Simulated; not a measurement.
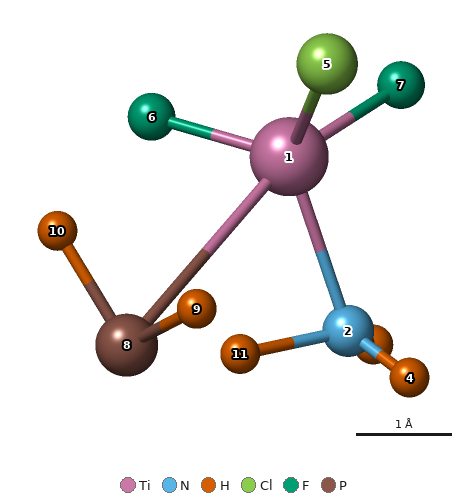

**Figure 1.** The starting structure (ball-and-stick view, seen at a tilt; atoms are numbered from 1 in the order of the input). Sticks mark near contacts.

## TiPNH$_{5}$ClF$_{2}$: molecular dynamics (part 1 of 3)

TiPNH$_{5}$ClF$_{2}$, computed with RKS BHLYP-D4/def2-SVP.

It belongs to a series of runs on one base structure; here: dynamics from the highest image of the converged band. Figures and captions count atoms from 1; the log counts them from 0 in places.

**Input**
```yaml
crystal:
  periodic: [false, false, false]
  atoms:
    - { symbol: Ti, position_ang: [0.297473, 0.100007, 0.209048] }
    - { symbol: "N", position_ang: [-0.007578, 0.169858, 2.173699] }
    - { symbol: H, position_ang: [-0.934021, -0.107689, 2.482657] }
    - { symbol: H, position_ang: [0.688662, -0.188462, 2.815737] }
    - { symbol: Cl, position_ang: [2.204531, -0.462161, -0.705753] }
    - { symbol: F, position_ang: [-0.705936, 1.206997, -0.644209] }
    - { symbol: F, position_ang: [-0.617321, -1.360208, 0.025471] }
    - { symbol: P, position_ang: [1.587225, 2.545757, 1.305452] }
    - { symbol: H, position_ang: [2.788822, 1.825133, 1.12717] }
    - { symbol: H, position_ang: [1.330497, 2.758793, -0.066894] }
    - { symbol: H, position_ang: [0.483346, 1.365476, 1.931826] }
basis:
  gaussian: { orbitals: def2-SVP }
hamiltonian:
  xc: { name: BHLYP }
  dispersion: d4
md:
  timestep: 0.5
  n_steps: 200
  ensemble: nve
  temperature: 300.0
  initial_velocities: maxwell_boltzmann
  seed: 3375
```

Launch command:
```bash
dft run input.yaml --threads 4 --pin off --max-ram 5120MiB --backend cpu --events-out ev --progress --plain --runs-dir out
```

**Log**
```
Engine: dft, aarch64-unknown-linux-gnu
Functional definition: BHLYP
  parameter a = 0.5
  exchange = (1 - a)*b88_x + a*exact_x
  correlation = lyp_c
1462 factors; integrals over basis functions are off by at most 3.8e-4 eV
mean field evaluation 1: about -51906.3966 eV, gradient 7.0e1 eV
mean field evaluation 2: about -51756.5383 eV, gradient 3.1e2 eV
mean field evaluation 4: about -51916.1777 eV, gradient 1.5e1 eV
mean field evaluation 8: about -51916.8453 eV, gradient 9.2e-1 eV
mean field evaluation 16: about -51916.8479 eV, gradient 3.8e-4 eV
mean field -51916.84792561 eV, -1907.9089707626 hartree, gradient 5.9e-5 eV, S^2 0.000000; 0 other end points of the search recorded, 0 dependent functions left out
the calculation of the forces begins
reference -51916.84817081 eV, -1907.9089797738 hartree; 42, 42 occupied and 92, 92 virtual orbitals, 1462 factors
md step     0: t =     0.00 fs  T =   300.0 K  F+E_penalty+E_count = -51917.28058879 eV  E_kin = 0.349002 eV  conserved = -51916.93158679 eV  (35 SCF iters)
these checks for a lower state are left out or cut short: starts, cluster_reference, orbital_swaps, neighbouring_geometries, increment
1462 factors; integrals over basis functions are off by at most 3.6e-4 eV
mean field -51916.83892296 eV, -1907.9086399214 hartree, gradient 2.4e-5 eV, S^2 0.000000; 0 other end points of the search recorded, 0 dependent functions left out
the calculation of the forces begins
reference -51916.83916817 eV, -1907.9086489328 hartree; 42, 42 occupied and 92, 92 virtual orbitals, 1462 factors
md step     1: t =     0.50 fs  T =   292.5 K  F+E_penalty+E_count = -51917.27166020 eV  E_kin = 0.340237 eV  conserved = -51916.93142296 eV  (41 SCF iters, 3 dispersion substeps)
[... from here on the SCF iterations and repeated set-up lines of each step are left out, up to the last step ...]
md step     2: t =     1.00 fs  T =   273.5 K  F+E_penalty+E_count = -51917.24887092 eV  E_kin = 0.318173 eV  conserved = -51916.93069758 eV  (41 SCF iters, 3 dispersion substeps)
md step     3: t =     1.50 fs  T =   252.9 K  F+E_penalty+E_count = -51917.22388091 eV  E_kin = 0.294160 eV  conserved = -51916.92972131 eV  (42 SCF iters, 3 dispersion substeps)
md step     4: t =     2.00 fs  T =   243.1 K  F+E_penalty+E_count = -51917.21187585 eV  E_kin = 0.282815 eV  conserved = -51916.92906078 eV  (43 SCF iters, 3 dispersion substeps)
md step     5: t =     2.50 fs  T =   252.7 K  F+E_penalty+E_count = -51917.22308161 eV  E_kin = 0.293955 eV  conserved = -51916.92912657 eV  (43 SCF iters, 3 dispersion substeps)
md step     6: t =     3.00 fs  T =   281.0 K  F+E_penalty+E_count = -51917.25675530 eV  E_kin = 0.326934 eV  conserved = -51916.92982154 eV  (43 SCF iters, 3 dispersion substeps)
md step     7: t =     3.50 fs  T =   319.7 K  F+E_penalty+E_count = -51917.30259539 eV  E_kin = 0.371931 eV  conserved = -51916.93066462 eV  (43 SCF iters, 3 dispersion substeps)
md step     8: t =     4.00 fs  T =   358.1 K  F+E_penalty+E_count = -51917.34785524 eV  E_kin = 0.416623 eV  conserved = -51916.93123185 eV  (44 SCF iters, 3 dispersion substeps)
md step     9: t =     4.50 fs  T =   389.0 K  F+E_penalty+E_count = -51917.38391588 eV  E_kin = 0.452494 eV  conserved = -51916.93142205 eV  (44 SCF iters, 3 dispersion substeps)
md step    10: t =     5.00 fs  T =   409.9 K  F+E_penalty+E_count = -51917.40826379 eV  E_kin = 0.476883 eV  conserved = -51916.93138041 eV  (43 SCF iters, 3 dispersion substeps)
md step    11: t =     5.50 fs  T =   422.4 K  F+E_penalty+E_count = -51917.42267235 eV  E_kin = 0.491409 eV  conserved = -51916.93126311 eV  (44 SCF iters, 3 dispersion substeps)
md step    12: t =     6.00 fs  T =   429.6 K  F+E_penalty+E_count = -51917.43088837 eV  E_kin = 0.499828 eV  conserved = -51916.93106010 eV  (46 SCF iters, 3 dispersion substeps)
md step    13: t =     6.50 fs  T =   436.5 K  F+E_penalty+E_count = -51917.43841183 eV  E_kin = 0.507799 eV  conserved = -51916.93061264 eV  (45 SCF iters, 3 dispersion substeps)
md step    14: t =     7.00 fs  T =   450.6 K  F+E_penalty+E_count = -51917.45409992 eV  E_kin = 0.524211 eV  conserved = -51916.92988902 eV  (46 SCF iters, 3 dispersion substeps)
md step    15: t =     7.50 fs  T =   481.8 K  F+E_penalty+E_count = -51917.48976461 eV  E_kin = 0.560440 eV  conserved = -51916.92932507 eV  (46 SCF iters, 3 dispersion substeps)
md step    16: t =     8.00 fs  T =   536.2 K  F+E_penalty+E_count = -51917.55349073 eV  E_kin = 0.623813 eV  conserved = -51916.92967770 eV  (40 SCF iters, 3 dispersion substeps)
md step    17: t =     8.50 fs  T =   608.7 K  F+E_penalty+E_count = -51917.63931795 eV  E_kin = 0.708111 eV  conserved = -51916.93120673 eV  (47 SCF iters, 3 dispersion substeps)
md step    18: t =     9.00 fs  T =   680.2 K  F+E_penalty+E_count = -51917.72441345 eV  E_kin = 0.791278 eV  conserved = -51916.93313580 eV  (46 SCF iters, 3 dispersion substeps)
md step    19: t =     9.50 fs  T =   727.5 K  F+E_penalty+E_count = -51917.78058056 eV  E_kin = 0.846335 eV  conserved = -51916.93424566 eV  (46 SCF iters, 3 dispersion substeps)
md step    20: t =    10.00 fs  T =   737.5 K  F+E_penalty+E_count = -51917.79188687 eV  E_kin = 0.857999 eV  conserved = -51916.93388814 eV  (46 SCF iters, 3 dispersion substeps)
md step    21: t =    10.50 fs  T =   715.1 K  F+E_penalty+E_count = -51917.76421848 eV  E_kin = 0.831850 eV  conserved = -51916.93236889 eV  (45 SCF iters, 3 dispersion substeps)
md step    22: t =    11.00 fs  T =   679.3 K  F+E_penalty+E_count = -51917.72087109 eV  E_kin = 0.790250 eV  conserved = -51916.93062138 eV  (46 SCF iters, 3 dispersion substeps)
md step    23: t =    11.50 fs  T =   652.5 K  F+E_penalty+E_count = -51917.68868455 eV  E_kin = 0.759126 eV  conserved = -51916.92955841 eV  (47 SCF iters, 3 dispersion substeps)
md step    24: t =    12.00 fs  T =   648.9 K  F+E_penalty+E_count = -51917.68435792 eV  E_kin = 0.754856 eV  conserved = -51916.92950181 eV  (47 SCF iters, 3 dispersion substeps)
md step    25: t =    12.50 fs  T =   669.8 K  F+E_penalty+E_count = -51917.70936236 eV  E_kin = 0.779249 eV  conserved = -51916.93011339 eV  (46 SCF iters, 3 dispersion substeps)
md step    26: t =    13.00 fs  T =   708.1 K  F+E_penalty+E_count = -51917.75458766 eV  E_kin = 0.823745 eV  conserved = -51916.93084311 eV  (46 SCF iters, 3 dispersion substeps)
md step    27: t =    13.50 fs  T =   753.9 K  F+E_penalty+E_count = -51917.80844839 eV  E_kin = 0.877059 eV  conserved = -51916.93138941 eV  (45 SCF iters, 3 dispersion substeps)
md step    28: t =    14.00 fs  T =   799.4 K  F+E_penalty+E_count = -51917.86174075 eV  E_kin = 0.929959 eV  conserved = -51916.93178184 eV  (45 SCF iters, 3 dispersion substeps)
md step    29: t =    14.50 fs  T =   838.6 K  F+E_penalty+E_count = -51917.90772697 eV  E_kin = 0.975559 eV  conserved = -51916.93216791 eV  (45 SCF iters, 3 dispersion substeps)
md step    30: t =    15.00 fs  T =   866.3 K  F+E_penalty+E_count = -51917.94037604 eV  E_kin = 1.007826 eV  conserved = -51916.93254956 eV  (43 SCF iters, 3 dispersion substeps)
md step    31: t =    15.50 fs  T =   878.5 K  F+E_penalty+E_count = -51917.95461735 eV  E_kin = 1.021972 eV  conserved = -51916.93264508 eV  (46 SCF iters, 3 dispersion substeps)
md step    32: t =    16.00 fs  T =   875.5 K  F+E_penalty+E_count = -51917.95051334 eV  E_kin = 1.018480 eV  conserved = -51916.93203311 eV  (44 SCF iters, 3 dispersion substeps)
md step    33: t =    16.50 fs  T =   866.6 K  F+E_penalty+E_count = -51917.93888779 eV  E_kin = 1.008208 eV  conserved = -51916.93068015 eV  (46 SCF iters, 3 dispersion substeps)
md step    34: t =    17.00 fs  T =   869.3 K  F+E_penalty+E_count = -51917.94071614 eV  E_kin = 1.011258 eV  conserved = -51916.92945768 eV  (42 SCF iters, 3 dispersion substeps)
md step    35: t =    17.50 fs  T =   897.6 K  F+E_penalty+E_count = -51917.97381764 eV  E_kin = 1.044160 eV  conserved = -51916.92965741 eV  (45 SCF iters, 3 dispersion substeps)
md step    36: t =    18.00 fs  T =   948.3 K  F+E_penalty+E_count = -51918.03467006 eV  E_kin = 1.103158 eV  conserved = -51916.93151210 eV  (45 SCF iters, 3 dispersion substeps)
md step    37: t =    18.50 fs  T =   998.8 K  F+E_penalty+E_count = -51918.09559898 eV  E_kin = 1.161917 eV  conserved = -51916.93368169 eV  (44 SCF iters, 3 dispersion substeps)
md step    38: t =    19.00 fs  T =  1022.4 K  F+E_penalty+E_count = -51918.12399534 eV  E_kin = 1.189408 eV  conserved = -51916.93458767 eV  (44 SCF iters, 3 dispersion substeps)
md step    39: t =    19.50 fs  T =  1007.1 K  F+E_penalty+E_count = -51918.10541724 eV  E_kin = 1.171648 eV  conserved = -51916.93376954 eV  (44 SCF iters, 3 dispersion substeps)
md step    40: t =    20.00 fs  T =   961.9 K  F+E_penalty+E_count = -51918.05102414 eV  E_kin = 1.119063 eV  conserved = -51916.93196073 eV  (44 SCF iters, 3 dispersion substeps)
md step    41: t =    20.50 fs  T =   908.5 K  F+E_penalty+E_count = -51917.98722634 eV  E_kin = 1.056892 eV  conserved = -51916.93033427 eV  (44 SCF iters, 3 dispersion substeps)
md step    42: t =    21.00 fs  T =   867.1 K  F+E_penalty+E_count = -51917.93834369 eV  E_kin = 1.008688 eV  conserved = -51916.92965531 eV  (46 SCF iters, 3 dispersion substeps)
md step    43: t =    21.50 fs  T =   846.7 K  F+E_penalty+E_count = -51917.91493044 eV  E_kin = 0.985035 eV  conserved = -51916.92989560 eV  (47 SCF iters, 3 dispersion substeps)
md step    44: t =    22.00 fs  T =   845.1 K  F+E_penalty+E_count = -51917.91362410 eV  E_kin = 0.983093 eV  conserved = -51916.93053154 eV  (47 SCF iters, 3 dispersion substeps)
md step    45: t =    22.50 fs  T =   853.9 K  F+E_penalty+E_count = -51917.92453904 eV  E_kin = 0.993433 eV  conserved = -51916.93110618 eV  (47 SCF iters, 3 dispersion substeps)
md step    46: t =    23.00 fs  T =   865.4 K  F+E_penalty+E_count = -51917.93820403 eV  E_kin = 1.006707 eV  conserved = -51916.93149739 eV  (47 SCF iters, 3 dispersion substeps)
md step    47: t =    23.50 fs  T =   873.4 K  F+E_penalty+E_count = -51917.94788369 eV  E_kin = 1.016078 eV  conserved = -51916.93180553 eV  (47 SCF iters, 3 dispersion substeps)
md step    48: t =    24.00 fs  T =   873.8 K  F+E_penalty+E_count = -51917.94862004 eV  E_kin = 1.016526 eV  conserved = -51916.93209419 eV  (48 SCF iters, 3 dispersion substeps)
md step    49: t =    24.50 fs  T =   863.5 K  F+E_penalty+E_count = -51917.93671359 eV  E_kin = 1.004525 eV  conserved = -51916.93218827 eV  (48 SCF iters, 3 dispersion substeps)
md step    50: t =    25.00 fs  T =   843.1 K  F+E_penalty+E_count = -51917.91247518 eV  E_kin = 0.980772 eV  conserved = -51916.93170314 eV  (48 SCF iters, 3 dispersion substeps)
md step    51: t =    25.50 fs  T =   820.9 K  F+E_penalty+E_count = -51917.88547003 eV  E_kin = 0.955010 eV  conserved = -51916.93045954 eV  (49 SCF iters, 3 dispersion substeps)
md step    52: t =    26.00 fs  T =   813.9 K  F+E_penalty+E_count = -51917.87595682 eV  E_kin = 0.946860 eV  conserved = -51916.92909724 eV  (47 SCF iters, 3 dispersion substeps)
md step    53: t =    26.50 fs  T =   838.5 K  F+E_penalty+E_count = -51917.90441436 eV  E_kin = 0.975444 eV  conserved = -51916.92897071 eV  (42 SCF iters, 3 dispersion substeps)
md step    54: t =    27.00 fs  T =   895.0 K  F+E_penalty+E_count = -51917.97200552 eV  E_kin = 1.041226 eV  conserved = -51916.93077956 eV  (47 SCF iters, 3 dispersion substeps)
md step    55: t =    27.50 fs  T =   960.9 K  F+E_penalty+E_count = -51918.05132658 eV  E_kin = 1.117830 eV  conserved = -51916.93349642 eV  (48 SCF iters, 3 dispersion substeps)
md step    56: t =    28.00 fs  T =  1002.6 K  F+E_penalty+E_count = -51918.10161498 eV  E_kin = 1.166359 eV  conserved = -51916.93525562 eV  (48 SCF iters, 3 dispersion substeps)
md step    57: t =    28.50 fs  T =   998.1 K  F+E_penalty+E_count = -51918.09614178 eV  E_kin = 1.161159 eV  conserved = -51916.93498232 eV  (46 SCF iters, 3 dispersion substeps)
md step    58: t =    29.00 fs  T =   950.4 K  F+E_penalty+E_count = -51918.03863048 eV  E_kin = 1.105646 eV  conserved = -51916.93298438 eV  (48 SCF iters, 3 dispersion substeps)
md step    59: t =    29.50 fs  T =   884.1 K  F+E_penalty+E_count = -51917.95901615 eV  E_kin = 1.028459 eV  conserved = -51916.93055693 eV  (48 SCF iters, 3 dispersion substeps)
md step    60: t =    30.00 fs  T =   829.4 K  F+E_penalty+E_count = -51917.89400670 eV  E_kin = 0.964895 eV  conserved = -51916.92911204 eV  (48 SCF iters, 3 dispersion substeps)
md step    61: t =    30.50 fs  T =   805.1 K  F+E_penalty+E_count = -51917.86584495 eV  E_kin = 0.936628 eV  conserved = -51916.92921698 eV  (47 SCF iters, 3 dispersion substeps)
md step    62: t =    31.00 fs  T =   810.7 K  F+E_penalty+E_count = -51917.87344397 eV  E_kin = 0.943111 eV  conserved = -51916.93033264 eV  (46 SCF iters, 3 dispersion substeps)
md step    63: t =    31.50 fs  T =   832.3 K  F+E_penalty+E_count = -51917.89974301 eV  E_kin = 0.968216 eV  conserved = -51916.93152664 eV  (48 SCF iters, 3 dispersion substeps)
md step    64: t =    32.00 fs  T =   853.7 K  F+E_penalty+E_count = -51917.92543996 eV  E_kin = 0.993162 eV  conserved = -51916.93227779 eV  (48 SCF iters, 3 dispersion substeps)
md step    65: t =    32.50 fs  T =   863.8 K  F+E_penalty+E_count = -51917.93747667 eV  E_kin = 1.004877 eV  conserved = -51916.93259976 eV  (48 SCF iters, 3 dispersion substeps)
md step    66: t =    33.00 fs  T =   857.2 K  F+E_penalty+E_count = -51917.92983184 eV  E_kin = 0.997165 eV  conserved = -51916.93266705 eV  (48 SCF iters, 3 dispersion substeps)
md step    67: t =    33.50 fs  T =   833.1 K  F+E_penalty+E_count = -51917.90159998 eV  E_kin = 0.969147 eV  conserved = -51916.93245257 eV  (48 SCF iters, 3 dispersion substeps)
md step    68: t =    34.00 fs  T =   795.9 K  F+E_penalty+E_count = -51917.85753348 eV  E_kin = 0.925846 eV  conserved = -51916.93168705 eV  (48 SCF iters, 3 dispersion substeps)
md step    69: t =    34.50 fs  T =   757.5 K  F+E_penalty+E_count = -51917.81146331 eV  E_kin = 0.881206 eV  conserved = -51916.93025703 eV  (48 SCF iters, 3 dispersion substeps)
md step    70: t =    35.00 fs  T =   737.5 K  F+E_penalty+E_count = -51917.78670146 eV  E_kin = 0.857912 eV  conserved = -51916.92878914 eV  (48 SCF iters, 3 dispersion substeps)
md step    71: t =    35.50 fs  T =   754.0 K  F+E_penalty+E_count = -51917.80567294 eV  E_kin = 0.877116 eV  conserved = -51916.92855713 eV  (41 SCF iters, 3 dispersion substeps)
md step    72: t =    36.00 fs  T =   809.0 K  F+E_penalty+E_count = -51917.87131732 eV  E_kin = 0.941087 eV  conserved = -51916.93023039 eV  (48 SCF iters, 3 dispersion substeps)
md step    73: t =    36.50 fs  T =   881.2 K  F+E_penalty+E_count = -51917.95804254 eV  E_kin = 1.025167 eV  conserved = -51916.93287562 eV  (47 SCF iters, 3 dispersion substeps)
md step    74: t =    37.00 fs  T =   937.7 K  F+E_penalty+E_count = -51918.02558759 eV  E_kin = 1.090863 eV  conserved = -51916.93472478 eV  (47 SCF iters, 3 dispersion substeps)
md step    75: t =    37.50 fs  T =   954.6 K  F+E_penalty+E_count = -51918.04515497 eV  E_kin = 1.110484 eV  conserved = -51916.93467142 eV  (46 SCF iters, 3 dispersion substeps)
md step    76: t =    38.00 fs  T =   931.3 K  F+E_penalty+E_count = -51918.01636669 eV  E_kin = 1.083457 eV  conserved = -51916.93290984 eV  (47 SCF iters, 3 dispersion substeps)
md step    77: t =    38.50 fs  T =   888.9 K  F+E_penalty+E_count = -51917.96476664 eV  E_kin = 1.034107 eV  conserved = -51916.93065946 eV  (47 SCF iters, 3 dispersion substeps)
md step    78: t =    39.00 fs  T =   854.7 K  F+E_penalty+E_count = -51917.92367208 eV  E_kin = 0.994334 eV  conserved = -51916.92933833 eV  (46 SCF iters, 3 dispersion substeps)
md step    79: t =    39.50 fs  T =   845.4 K  F+E_penalty+E_count = -51917.91308633 eV  E_kin = 0.983540 eV  conserved = -51916.92954597 eV  (47 SCF iters, 3 dispersion substeps)
md step    80: t =    40.00 fs  T =   859.4 K  F+E_penalty+E_count = -51917.93046644 eV  E_kin = 0.999725 eV  conserved = -51916.93074174 eV  (46 SCF iters, 3 dispersion substeps)
md step    81: t =    40.50 fs  T =   882.0 K  F+E_penalty+E_count = -51917.95797824 eV  E_kin = 1.026020 eV  conserved = -51916.93195822 eV  (46 SCF iters, 3 dispersion substeps)
md step    82: t =    41.00 fs  T =   897.3 K  F+E_penalty+E_count = -51917.97653431 eV  E_kin = 1.043900 eV  conserved = -51916.93263464 eV  (46 SCF iters, 3 dispersion substeps)
md step    83: t =    41.50 fs  T =   895.6 K  F+E_penalty+E_count = -51917.97468915 eV  E_kin = 1.041917 eV  conserved = -51916.93277251 eV  (45 SCF iters, 3 dispersion substeps)
md step    84: t =    42.00 fs  T =   874.1 K  F+E_penalty+E_count = -51917.94950087 eV  E_kin = 1.016913 eV  conserved = -51916.93258763 eV  (45 SCF iters, 3 dispersion substeps)
md step    85: t =    42.50 fs  T =   835.3 K  F+E_penalty+E_count = -51917.90391737 eV  E_kin = 0.971759 eV  conserved = -51916.93215835 eV  (45 SCF iters, 3 dispersion substeps)
md step    86: t =    43.00 fs  T =   786.0 K  F+E_penalty+E_count = -51917.84571582 eV  E_kin = 0.914366 eV  conserved = -51916.93134935 eV  (48 SCF iters, 3 dispersion substeps)
md step    87: t =    43.50 fs  T =   738.4 K  F+E_penalty+E_count = -51917.78904133 eV  E_kin = 0.858954 eV  conserved = -51916.93008686 eV  (47 SCF iters, 3 dispersion substeps)
md step    88: t =    44.00 fs  T =   709.8 K  F+E_penalty+E_count = -51917.75449059 eV  E_kin = 0.825681 eV  conserved = -51916.92880930 eV  (47 SCF iters, 3 dispersion substeps)
md step    89: t =    44.50 fs  T =   716.2 K  F+E_penalty+E_count = -51917.76168306 eV  E_kin = 0.833186 eV  conserved = -51916.92849659 eV  (39 SCF iters, 3 dispersion substeps)
md step    90: t =    45.00 fs  T =   760.7 K  F+E_penalty+E_count = -51917.81480726 eV  E_kin = 0.884977 eV  conserved = -51916.92983045 eV  (48 SCF iters, 3 dispersion substeps)
md step    91: t =    45.50 fs  T =   826.1 K  F+E_penalty+E_count = -51917.89332742 eV  E_kin = 0.961037 eV  conserved = -51916.93229082 eV  (48 SCF iters, 3 dispersion substeps)
md step    92: t =    46.00 fs  T =   881.6 K  F+E_penalty+E_count = -51917.96009471 eV  E_kin = 1.025653 eV  conserved = -51916.93444184 eV  (46 SCF iters, 3 dispersion substeps)
md step    93: t =    46.50 fs  T =   900.6 K  F+E_penalty+E_count = -51917.98275546 eV  E_kin = 1.047712 eV  conserved = -51916.93504331 eV  (46 SCF iters, 3 dispersion substeps)
md step    94: t =    47.00 fs  T =   875.7 K  F+E_penalty+E_count = -51917.95253961 eV  E_kin = 1.018745 eV  conserved = -51916.93379451 eV  (45 SCF iters, 3 dispersion substeps)
md step    95: t =    47.50 fs  T =   823.0 K  F+E_penalty+E_count = -51917.88885914 eV  E_kin = 0.957407 eV  conserved = -51916.93145211 eV  (44 SCF iters, 3 dispersion substeps)
md step    96: t =    48.00 fs  T =   772.0 K  F+E_penalty+E_count = -51917.82753870 eV  E_kin = 0.898061 eV  conserved = -51916.92947725 eV  (45 SCF iters, 3 dispersion substeps)
md step    97: t =    48.50 fs  T =   747.5 K  F+E_penalty+E_count = -51917.79867957 eV  E_kin = 0.869590 eV  conserved = -51916.92908922 eV  (45 SCF iters, 3 dispersion substeps)
md step    98: t =    49.00 fs  T =   754.9 K  F+E_penalty+E_count = -51917.80853118 eV  E_kin = 0.878248 eV  conserved = -51916.93028365 eV  (45 SCF iters, 3 dispersion substeps)
md step    99: t =    49.50 fs  T =   779.9 K  F+E_penalty+E_count = -51917.83921375 eV  E_kin = 0.907243 eV  conserved = -51916.93197060 eV  (45 SCF iters, 3 dispersion substeps)
md step   100: t =    50.00 fs  T =   800.5 K  F+E_penalty+E_count = -51917.86437229 eV  E_kin = 0.931276 eV  conserved = -51916.93309620 eV  (45 SCF iters, 3 dispersion substeps)
md step   101: t =    50.50 fs  T =   801.0 K  F+E_penalty+E_count = -51917.86514789 eV  E_kin = 0.931777 eV  conserved = -51916.93337068 eV  (45 SCF iters, 3 dispersion substeps)
```

Cost: the BHLYP-D4/def2-SVP dynamics run behind this (11 atoms in its input) took 11 min on 4 threads of Arm Neoverse V2, with a peak memory of 0.4 GiB. The host was shared, and the program was a development build.
